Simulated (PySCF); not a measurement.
Ga2H5O5 (charge +1): geometry relaxation

System: Ga2H5O5, charge +1, SMILES [OH][Ga]([OH])[O][Ga]([OH])[OH2+].
Method: PBE0-D3(BJ)/def2-SVP geometry optimisation, gas phase (PySCF 2.14.0).

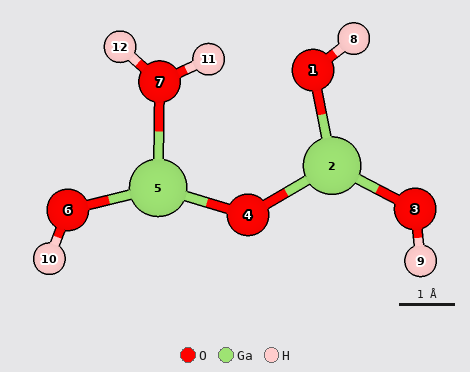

**Figure 1.** The structure as given in the input (ball-and-stick view, seen on its broad side; atoms are numbered from 1 in the order of the input). Sticks mark near contacts.

Input
```
{"job": {"xc": "PBE0", "basis": "def2-SVP", "d3": "d3bj", "grid": 2, "kind": "geom", "shake": 0.01}, "charge": 1, "multiplicity": 1}
O      1.499827    -0.591487     1.223384
Ga    -0.064974     0.088185     1.750133
O     -0.624891     0.384768     3.337070
O     -1.056673     0.463496     0.319989
Ga    -0.794141     0.265631    -1.358000
O     -1.342447     0.450285    -2.953165
O      0.996115    -0.483277    -1.535289
H      2.129040    -0.792023     1.899663
H     -1.479419     0.763195     3.534274
H     -2.197014     0.803520    -3.194469
H      1.470528    -0.654197    -0.689829
H      1.502541    -0.725681    -2.316761
```

The first line tells a small driver script what to run in PySCF; the rest is the geometry in Å.

Hardware: 1 CPU thread, shared host.

Launched with:
```bash
OMP_NUM_THREADS=1 python <driver script> task.json out
```

Output
```
step   0  E = -4227.07901020  max force = 0.023938
step   1  E = -4227.08459481  max force = 0.015385
step   2  E = -4227.07854111  max force = 0.057338
step   3  E = -4227.08529129  max force = 0.025129
step   4  E = -4227.08800246  max force = 0.014719
step   5  E = -4227.08803217  max force = 0.012643
step   6  E = -4227.08961561  max force = 0.004568
step   7  E = -4227.08973641  max force = 0.003325
step   8  E = -4227.08963101  max force = 0.006303
step   9  E = -4227.09007621  max force = 0.002203
step  10  E = -4227.09015274  max force = 0.001812
step  11  E = -4227.09025307  max force = 0.001530
step  12  E = -4227.09026852  max force = 0.000966
step  13  E = -4227.09027386  max force = 0.000905
step  14  E = -4227.09027676  max force = 0.000201
optimisation converged
```

Trajectory as extended XYZ (Å, eV, eV/Å), 9 of the 15 frames kept, from step=0 to step=14
```
12
Properties=species:S:1:pos:R:3:forces:R:3 step=0 energy=-115024.67868
O     1.4998   -0.5915    1.2234   -0.9312   0.3127  -1.2310
Ga   -0.0650    0.0882    1.7501    0.2543  -0.1002  -0.3959
O    -0.6249    0.3848    3.3371    0.3201  -0.1052   1.0443
O    -1.0567    0.4635    0.3200   -0.2426   0.0763   0.0361
Ga   -0.7941    0.2656   -1.3580    0.3767  -0.0938   0.3389
O    -1.3424    0.4503   -2.9532    0.2495  -0.1577  -0.9532
O     0.9961   -0.4833   -1.5353   -0.4364   0.1747   0.3297
H     2.1290   -0.7920    1.8997    0.8213  -0.2928   0.7038
H    -1.4794    0.7632    3.5343   -0.3882   0.1632  -0.0796
H    -2.1970    0.8035   -3.1945   -0.4293   0.1770   0.0048
H     1.4705   -0.6542   -0.6898    0.2547  -0.0781   0.4677
H     1.5025   -0.7257   -2.3168    0.1511  -0.0761  -0.2657
12
Properties=species:S:1:pos:R:3:forces:R:3 step=2 energy=-115024.66592
O     1.3982   -0.5631    0.9271    0.5358  -0.1378   2.0966
Ga   -0.0926    0.0985    1.6709   -0.9338   0.4129   0.0466
O    -0.4887    0.3273    3.3386    0.4790  -0.1871   0.3496
O    -1.1663    0.5141    0.3036   -0.2251   0.0834   0.4123
Ga   -0.8472    0.2900   -1.3747    0.8266  -0.3022  -0.2615
O    -1.2609    0.4084   -3.0386    0.0342  -0.0513  -0.3344
O     0.9445   -0.4482   -1.2700   -1.1517   0.3578  -2.9484
H     2.1260   -0.8136    1.5053    0.2266  -0.1096  -0.0068
H    -1.3295    0.7046    3.6141   -0.1431   0.0545  -0.1630
H    -2.1049    0.7521   -3.3502   -0.1027   0.0425   0.0942
H     1.3098   -0.5669   -0.3407    0.6698  -0.2428   0.8684
H     1.5500   -0.7308   -1.9685   -0.2155   0.0797  -0.1534
12
Properties=species:S:1:pos:R:3:forces:R:3 step=4 energy=-115024.92337
O     1.3767   -0.5484    1.0512    0.7569  -0.2575   0.2925
Ga   -0.1511    0.1301    1.7245   -0.4206   0.1905   0.0415
O    -0.4869    0.3330    3.4294    0.0241  -0.0081  -0.1421
O    -1.1876    0.5264    0.3016    0.1996  -0.1168  -0.1380
Ga   -0.8138    0.2782   -1.3910    0.1222  -0.0002   0.0052
O    -1.2491    0.3986   -3.0739   -0.1291   0.0356   0.1746
O     0.9618   -0.4609   -1.3991    0.2814  -0.1183   0.1465
H     2.1120   -0.8066    1.6472   -0.6173   0.2041  -0.4383
H    -1.3346    0.7126    3.7060    0.1725  -0.0841  -0.1801
H    -2.1118    0.7464   -3.3526    0.2405  -0.0942   0.2053
H     1.4099   -0.6107   -0.4737   -0.4329   0.1669  -0.0054
H     1.5129   -0.7262   -2.1527   -0.1973   0.0821   0.0382
12
Properties=species:S:1:pos:R:3:forces:R:3 step=5 energy=-115024.92418
O     1.4093   -0.5165    1.0568   -0.0835  -0.0034  -0.0189
Ga   -0.1528    0.1448    1.6883   -0.2219   0.1170   0.0585
O    -0.4348    0.3018    3.4027   -0.0513   0.0253  -0.0880
O    -1.1920    0.5364    0.2705    0.2341  -0.1103   0.0562
Ga   -0.8097    0.2870   -1.4174    0.0189   0.0043  -0.1720
O    -1.2310    0.3968   -3.0999   -0.1421   0.0475   0.1321
O     0.9302   -0.4723   -1.3815   -0.2510   0.0596   0.2716
H     2.1239   -0.7714    1.6662   -0.2768   0.0726  -0.3231
H    -1.2871    0.6617    3.6838    0.0718  -0.0301  -0.0299
H    -2.0942    0.7501   -3.3584    0.0987  -0.0346   0.0624
H     1.2607   -0.5823   -0.3983    0.6501  -0.1672  -0.0657
H     1.5159   -0.7636   -2.0959   -0.0470   0.0194   0.1168
12
Properties=species:S:1:pos:R:3:forces:R:3 step=7 energy=-115024.97056
O     1.3488   -0.5639    1.0261    0.0469   0.0836  -0.0472
Ga   -0.1777    0.1532    1.6882   -0.1128   0.0096   0.0126
O    -0.4329    0.3275    3.4005    0.0150   0.0042  -0.0105
O    -1.1980    0.5443    0.2727    0.0343  -0.0048   0.0294
Ga   -0.7940    0.2732   -1.4022    0.1127  -0.0323  -0.0925
O    -1.2352    0.3652   -3.0758   -0.0658   0.0070   0.0275
O     0.9612   -0.4418   -1.3660    0.0041   0.0858  -0.0433
H     2.0624   -0.8415    1.6134    0.0132  -0.0038   0.0138
H    -1.2724    0.7121    3.6822   -0.0037   0.0023   0.0161
H    -2.1074    0.7024   -3.3159   -0.0120   0.0051   0.0002
H     1.3628   -0.5410   -0.4021   -0.0073  -0.1710   0.1312
H     1.5209   -0.7174   -2.1042   -0.0246   0.0142  -0.0374
12
Properties=species:S:1:pos:R:3:forces:R:3 step=9 energy=-115024.97980
O     1.3608   -0.5148    1.0189    0.0121  -0.0030  -0.0066
Ga   -0.1850    0.1678    1.6831   -0.0311   0.0100   0.0286
O    -0.4339    0.3205    3.3984    0.0019   0.0060  -0.0207
O    -1.1934    0.5487    0.2619   -0.0172   0.0108  -0.0055
Ga   -0.7778    0.2728   -1.4107    0.0925  -0.0371  -0.0511
O    -1.2402    0.3753   -3.0779   -0.0545   0.0084   0.0129
O     0.9598   -0.4735   -1.3613   -0.0184  -0.0054  -0.0846
H     2.0754   -0.7889    1.6064    0.0246  -0.0160   0.0224
H    -1.2796    0.6854    3.6884    0.0059  -0.0002   0.0149
H    -2.1119    0.7266   -3.2992   -0.0038   0.0047  -0.0061
H     1.3531   -0.5917   -0.3877    0.0031   0.0184   0.1133
H     1.5113   -0.7558   -2.1033   -0.0151   0.0035  -0.0175
12
Properties=species:S:1:pos:R:3:forces:R:3 step=10 energy=-115024.98189
O     1.3581   -0.5154    1.0188    0.0117   0.0080   0.0048
Ga   -0.1883    0.1749    1.6791   -0.0228   0.0032   0.0223
O    -0.4278    0.3270    3.3960   -0.0057   0.0083  -0.0278
O    -1.1905    0.5536    0.2537   -0.0092   0.0091  -0.0008
Ga   -0.7718    0.2684   -1.4180    0.0667  -0.0289  -0.0428
O    -1.2499    0.3661   -3.0816   -0.0453   0.0081   0.0214
O     0.9642   -0.4744   -1.3594   -0.0312   0.0145  -0.0765
H     2.0700   -0.7959    1.6073    0.0078  -0.0062   0.0008
H    -1.2712    0.6924    3.6921    0.0090  -0.0009   0.0127
H    -2.1234    0.7191   -3.2938    0.0026   0.0010  -0.0043
H     1.3525   -0.5838   -0.3776    0.0211  -0.0173   0.0932
H     1.5165   -0.7597   -2.0997   -0.0049   0.0011  -0.0029
12
Properties=species:S:1:pos:R:3:forces:R:3 step=12 energy=-115024.98504
O     1.3525   -0.4977    1.0155    0.0030  -0.0026   0.0125
Ga   -0.2018    0.2040    1.6637    0.0113  -0.0018  -0.0065
O    -0.4128    0.3570    3.3829   -0.0092   0.0048  -0.0111
O    -1.1817    0.5682    0.2236   -0.0052   0.0009   0.0074
Ga   -0.7482    0.2465   -1.4420   -0.0021   0.0014   0.0017
O    -1.2839    0.3346   -3.0890    0.0004   0.0015   0.0068
O     0.9778   -0.4932   -1.3508   -0.0387   0.0135  -0.0497
H     2.0604   -0.7920    1.6030   -0.0081   0.0059  -0.0148
H    -1.2488    0.7191    3.7025    0.0057   0.0020  -0.0010
H    -2.1592    0.7014   -3.2683    0.0055  -0.0043   0.0000
H     1.3512   -0.5854   -0.3397    0.0263  -0.0153   0.0386
H     1.5328   -0.7900   -2.0844    0.0111  -0.0060   0.0160
12
Properties=species:S:1:pos:R:3:forces:R:3 step=14 energy=-115024.98526
O     1.3508   -0.4931    1.0164   -0.0012  -0.0054  -0.0083
Ga   -0.2049    0.2157    1.6575    0.0021   0.0035  -0.0073
O    -0.4099    0.3806    3.3755    0.0023  -0.0003   0.0083
O    -1.1833    0.5692    0.2153    0.0022  -0.0026   0.0023
Ga   -0.7446    0.2352   -1.4477   -0.0104   0.0044   0.0057
O    -1.2893    0.3178   -3.0918    0.0093  -0.0012  -0.0038
O     0.9777   -0.5039   -1.3451    0.0075  -0.0085   0.0051
H     2.0618   -0.7835    1.6016    0.0012   0.0011   0.0026
H    -1.2427    0.7465    3.6983   -0.0021   0.0046  -0.0037
H    -2.1646    0.6862   -3.2671   -0.0012  -0.0016  -0.0002
H     1.3499   -0.5917   -0.3235   -0.0066   0.0080   0.0024
H     1.5376   -0.8065   -2.0725   -0.0031  -0.0022  -0.0031
```

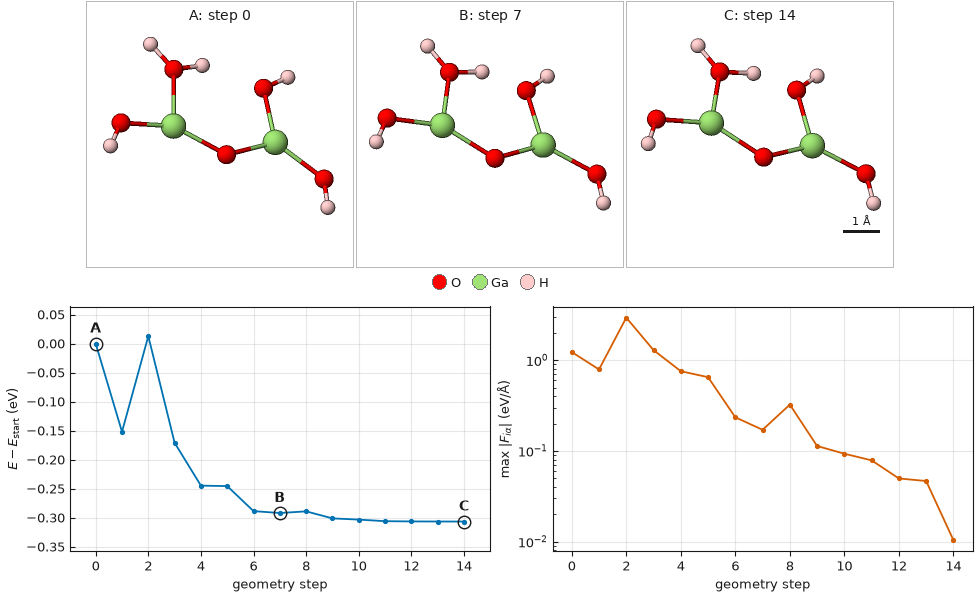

**Figure 2.** Frames of the relaxation (ball-and-stick view, seen at a tilt) above the curves, on which the letters mark them (steps are counted from 0).

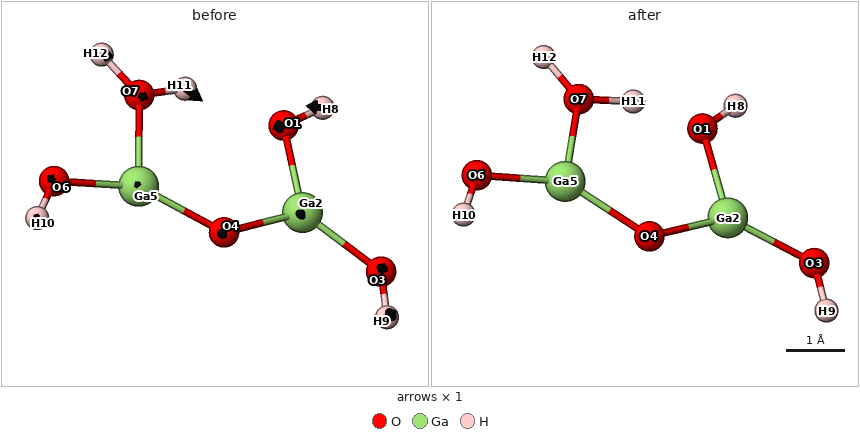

**Figure 3.** Before (left) and after (right) the relaxation, at one scale (ball-and-stick view, seen at a tilt). The black arrows give the displacements, at true length. The energy falls by 0.307 eV in 14 geometry steps. Largest force component: 1.2 eV/Å at the start, 0.01 eV/Å at the end. The largest move after the best rigid fit is that of H11, 0.39 Å. Largest moves by element: H 0.39 Å, O 0.27 Å, Ga 0.19 Å. Among the contacts that change: O7–H11 0.984 → 1.091 Å, Ga5–O7 1.949 → 1.877 Å, O4–Ga5 1.710 → 1.752 Å, O1–Ga2 1.786 → 1.826 Å. Among the angles that change: O3–Ga2–O4 121.8° → 135.9°, O1–Ga2–O3 128.8° → 119.0°, O6–Ga5–O7 104.7° → 111.0°. (Atoms are counted from 1 in the order of the input.)

Results in brief

- outcome: converged
- total energy: −4227.090277 hartree
- point group: C1
- wall time: 5.2 min
- peak memory: 0.82 GiB

Hardware: one thread of Arm Neoverse V1. The machine was shared with other jobs.
